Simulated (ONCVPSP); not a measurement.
**Pseudopotential generation, with input and output: Li**

Lithium (Li, Z = 3), core [He], reference valence 2s0.5 2p0.5, valence charge 1. Computed at this level: ONCV potential, PBE, scalar-relativistic, made with ONCVPSP 4.0.1.

**Input**
```
# ATOM AND REFERENCE CONFIGURATION
# atsym  z   nc   nv     iexc    psfile
  Li 3.00    1    2        4      upf
#
#   n    l    f
    1    0    2.00
    2    0    0.50
    2    1    0.50
#
# PSEUDOPOTENTIAL AND OPTIMIZATION
# lmax
    2
#
#   l,   rc,      ep,       ncon, nbas, qcut
    0    2.10    0.00    3    8    3.10
    1    4.00    0.00    4    8    2.50
    2    4.15    0.20    4    8    2.20
#
# LOCAL POTENTIAL
# lloc, lpopt,  rc(5),   dvloc0
    4    5    1.60    6.00
#
# VANDERBILT-KLEINMAN-BYLANDER PROJECTORs
# l, nproj, debl
    0    2    3.20
    1    2    1.00
    2    2    3.70
#
# MODEL CORE CHARGE
# icmod, fcfact, rcfact
    3    2.00    1.30
#
# LOG DERIVATIVE ANALYSIS
# epsh1, epsh2, depsh
   -2.00    5.00    0.02
#
# OUTPUT GRID
# rlmax, drl
    6.00    0.01
#
# TEST CONFIGURATIONS
# ncnf
    3
# nvcnf
#   n    l    f
    2
    2    0    1.00
    2    1    0.00
#
    2
    2    0    0.50
    2    1    0.00
#
    2
    2    0    0.00
    2    1    1.00
#
```

Run as:
```bash
oncvpsp.x < Li.dat > Li.out
```

**The program's output (extracts)**
```
ONCVPSP  (Optimized Norm-Conservinng Vanderbilt PSeudopotential)
scalar-relativistic version 4.0.1

#   n    l    f        energy (Ha)
    1    0    2.00    -1.9340033E+00
    2    0    0.50    -1.1523518E-01
    2    1    0.50    -4.9479932E-02

Reference configufation results
  iterations    25
  all-electron total energy (Ha)   -7.41936403D+00

Begin loop to  construct optimized pseudo wave functions
and semi-local pseudopoentials for all angular momenta

   Wellstate for l =  0  n =  4
     eigenvalue =   3.0848
     asymptotic potential =   3.5848
     half-point radius =  3.3788

Calculating optimized projector #   1

 for l=   0

    Fraction of norm inside rc  0.117719
    Optimizing pswf for qcut=   3.10 a_B^-1,  ecut=   4.82 Ha
    Residual kinetic energy error=  7.82D-06 Ha

    Energy error per electron        Cutoff
         Ha          eV             Ha
         0.01000     0.27211        0.40
         0.00100     0.02721        2.29
         0.00010     0.00272        3.57
         0.00001     0.00027        4.90

Calculating optimized projector #   2

 for l=   0

    Fraction of norm inside rc  0.180545
    Optimizing pswf for qcut=   3.10 a_B^-1,  ecut=   4.82 Ha
    Residual kinetic energy error=  9.94D-02 Ha

    Energy error per electron        Cutoff
         Ha          eV             Ha
         0.01000     0.27211       10.97
         0.00100     0.02721       48.28
         0.00010     0.00272       69.32

   Wellstate for l =  1  n =  5
     eigenvalue =   0.9505
     asymptotic potential =   1.4505
     half-point radius =  8.3707

Calculating optimized projector #   1

 for l=   1

    Fraction of norm inside rc  0.398792
    Optimizing pswf for qcut=   2.50 a_B^-1,  ecut=   3.13 Ha
    Residual kinetic energy error=  1.07D-05 Ha

    Energy error per electron        Cutoff
         Ha          eV             Ha
         0.01000     0.27211        0.77
         0.00100     0.02721        1.66
         0.00010     0.00272        2.43
         0.00001     0.00027        3.25

Calculating optimized projector #   2

 for l=   1

    Fraction of norm inside rc  0.283454
    Optimizing pswf for qcut=   2.50 a_B^-1,  ecut=   3.13 Ha
    Residual kinetic energy error=  4.15D-03 Ha

    Energy error per electron        Cutoff
         Ha          eV             Ha
         0.01000     0.27211        2.70
         0.00100     0.02721        5.32
         0.00010     0.00272       15.34
         0.00001     0.00027       17.65

   Wellstate for l =  2  n =  4
     eigenvalue =   0.2000
     asymptotic potential =   0.7000
     half-point radius = 14.2289

   Wellstate for l =  2  n =  8
     eigenvalue =   3.9000
     asymptotic potential =   4.4000
     half-point radius =  6.4809

Calculating optimized projector #   1

 for l=   2

    Fraction of norm inside rc  0.197373
    Optimizing pswf for qcut=   2.20 a_B^-1,  ecut=   2.43 Ha
    Residual kinetic energy error=  8.82D-06 Ha

    Energy error per electron        Cutoff
         Ha          eV             Ha
         0.01000     0.27211        0.61
         0.00100     0.02721        1.07
         0.00010     0.00272        1.68
         0.00001     0.00027        2.61

Calculating optimized projector #   2

 for l=   2

    Fraction of norm inside rc  0.240850
    Optimizing pswf for qcut=   2.20 a_B^-1,  ecut=   2.43 Ha
    Residual kinetic energy error=  8.52D-01 Ha

    Energy error per electron        Cutoff
         Ha          eV             Ha
         0.01000     0.27211        7.79
         0.00100     0.02721       15.14
         0.00010     0.00272       18.18
         0.00001     0.00027       20.97

Construct Vanderbilt / Kleinmman-Bylander projectors

B matrix Hermiticity error, ll=   0
   1   2   -3.4246E-05

  Orthonormal projector coefficients -2.4923E+00  1.8918E+00

B matrix Hermiticity error, ll=   1
   1   2   -1.3081E-06

  Orthonormal projector coefficients -2.5128E+00 -2.3839E-01

B matrix Hermiticity error, ll=   2
   1   2   -2.1993E-05

  Orthonormal projector coefficients  2.0225E+00 -1.2205E+00

Model core correction analysis
  based on d2Exc/dn_idn_j

d2excae - all-electron derivatives

   -5.375822D-02   -4.204300D-02
   -4.206317D-02   -3.960779D-02

d2excps - pseudofunction derivatives with no core correction

   -5.862032D-02   -4.598772D-02
   -4.605648D-02   -4.245151D-02

rms 2nd derivative error    3.975992E-03

rmatch, rhocmatch    1.6476    0.0345

Teter function model core charge with specified parameters

d2excps - pseudofunction derivatives with core correction

   -5.732624D-02   -4.521509D-02
   -4.529745D-02   -4.202498D-02

rms 2nd derivative error    3.126353E-03

Pseudoatom total energy   -0.158597

Diagnostic tests using Vanderbilt-Kleinman-Bylander pseudopotentials
  1 or more projectors used as specified by nproj input data

   l    rcore       rmatch      e in        delta e   norm test  slope test

   0   2.1055991   2.1695296  -0.1152352  -0.0000000   1.0000079   1.0000082
   0   2.1055991   2.1695296   3.0847648   0.0004304   0.9999456   0.9999456

   1   4.0175159   4.1394964  -0.0494799  -0.0000000   0.9999999   1.0000039
   1   4.0175159   4.1394964   0.9505201   0.0000010   0.9999996   0.9999996

   2   4.1643334   4.2907715   0.2000000   0.0000005   0.9999916   0.9999916
run_diag: lschvkbbe ERROR   2   6   2  60  3.90000000E+00  4.34000000E+00
   2   4.1643334   4.2907715   3.9000000   0.4400000   1.9160738   1.2239916

 Testing for bound ghosts
   n   l    E NL Schr. Eq   E Basis Diag.   E Cutoff

   1   0       -0.115235       -0.083520     58.54

   2   1       -0.049480       -0.047366     18.66

 Testing for highly-localized positive-energy ghosts
       l    <radius>/rc     E Basis Diag.   E Cutoff

       2        0.648990        4.151150     19.79  WARNING - GHOST(+)

Test configuration 0

   n   l     f        eae           eps        diff
   1   0  2.0000   -1.93400325
   2   0  0.5000   -0.11523518   -0.11523520   -1.40D-08
   2   1  0.5000   -0.04947993   -0.04947995   -1.74D-08

    Total energies and differences
      AE_ref= -7.41936403D+00  AE_tst= -7.41936403D+00  dif=  0.00D+00
      PS_ref= -1.58596663D-01  PS_tst= -1.58596663D-01  dif=  2.22D-16
      PSP excitation error= -2.22D-16

Test configuration 1

   n   l     f        eae           eps        diff
   1   0  2.0000   -1.90562444
   2   0  1.0000   -0.10562447   -0.10551743    1.07D-04

    Total energies and differences
      AE_ref= -7.41936403D+00  AE_tst= -7.45219754D+00  dif= -3.28D-02
      PS_ref= -1.58596663D-01  PS_tst= -1.91374937D-01  dif= -3.28D-02
      PSP excitation error= -5.52D-05

Test configuration 2

   n   l     f        eae           eps        diff
   1   0  2.0000   -2.04910014
   2   0  0.5000   -0.19634943   -0.19530449    1.04D-03

    Total energies and differences
      AE_ref= -7.41936403D+00  AE_tst= -7.37691231D+00  dif=  4.25D-02
      PS_ref= -1.58596663D-01  PS_tst= -1.16280321D-01  dif=  4.23D-02
      PSP excitation error=  1.35D-04

Test configuration 3

   n   l     f        eae           eps        diff
   1   0  2.0000   -1.96094573
   2   1  1.0000   -0.05746040   -0.05747057   -1.02D-05

    Total energies and differences
      AE_ref= -7.41936403D+00  AE_tst= -7.38652277D+00  dif=  3.28D-02
      PS_ref= -1.58596663D-01  PS_tst= -1.25701068D-01  dif=  3.29D-02
      PSP excitation error= -5.43D-05
```

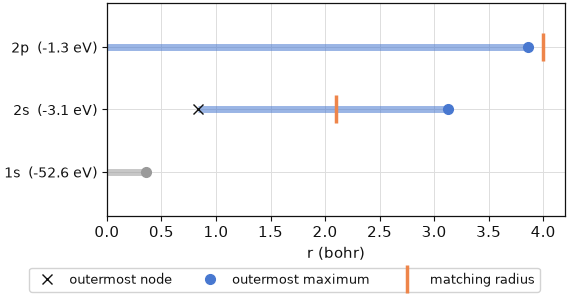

Figure 1. Outer shells of the all-electron reference atom: each bar runs from the outermost node (or the nucleus) to the outermost maximum of u(r); the tick is the radius chosen for the pseudo-wave. Shells without a tick have no pseudo-wave of their own. Levels, nodes and maxima are from ld1.x, scalar-relativistic.

- Radii against the shells: 2s: 2.10 bohr, between node and maximum; 2p: 4.00 bohr, outside the maximum.

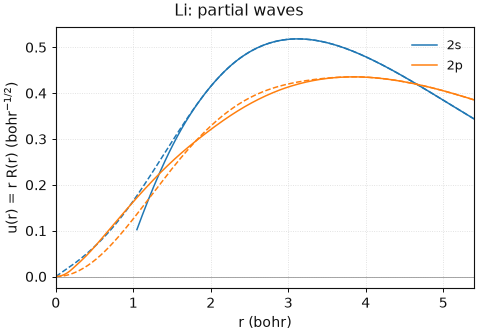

Figure 2. Partial waves u(r) = r R(r), all-electron (solid) and pseudo (dashed). The innermost oscillations of some all-electron curves aren't drawn. Reference configuration 2s0.5 2p0.5.

- Matching radii: 2s at 2.10 bohr; 2p at 4.00 bohr. The curves merge smoothly, so the plot gives these only roughly.
- Nodes of the pseudo-waves: 2s has no node; 2p has no node.

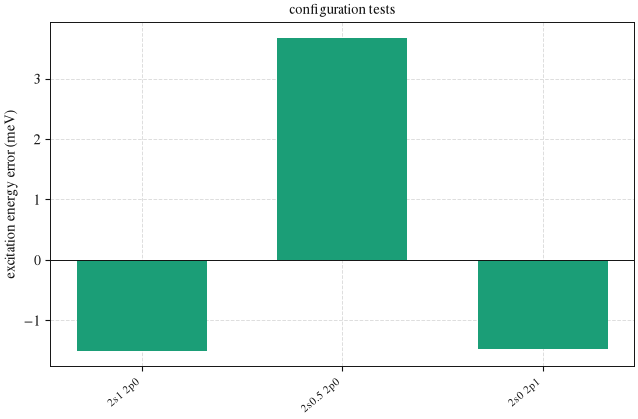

Figure 3. Errors, all-electron minus pseudo, of the energies of valence configurations relative to the unpolarised reference 2s0.5 2p0.5.

- Worst configuration: 2s0.5 2p0 (charge +0.5): the error is +3.7 meV on an all-electron energy of +1.16 eV relative to the reference, or 0.32 %.
- Configurations within 10 meV and within 50 meV: 3 and 3 of 3.
- Errors in meV: 2s1 2p0: -1.5; 2s0.5 2p0: +3.7; 2s0 2p1: -1.5.

**Summary**

- outcome: generated
- cutoffs needed: 2.3 Ha and 3.6 Ha (the cutoffs at which the residual kinetic energy of the hardest occupied pseudo-wave falls to 1 and 0.1 mHa per electron)
- ghost test: no bound ghost flagged; GHOST(+) flagged for d at 113.0 eV
- largest excitation error: +3.7 meV (all-electron minus pseudo) for 2s0.5 2p0, out of 3 test configurations
- rms error of d²Exc/dni dnj: 3.98 mHa without and 3.13 mHa with the model core
- range over which the phases arctan(r R′/R) at the test radius agree within 0.05 rad (a looser test near the poles than one of phase shifts): s: between about -1.7 and 3.5 Ha; p: up to about 0.4 Ha; d: up to about 0.7 Ha; f: not judged, local potential alone
- hardware: 1 CPU thread, shared host
- wall time: 2.8 s
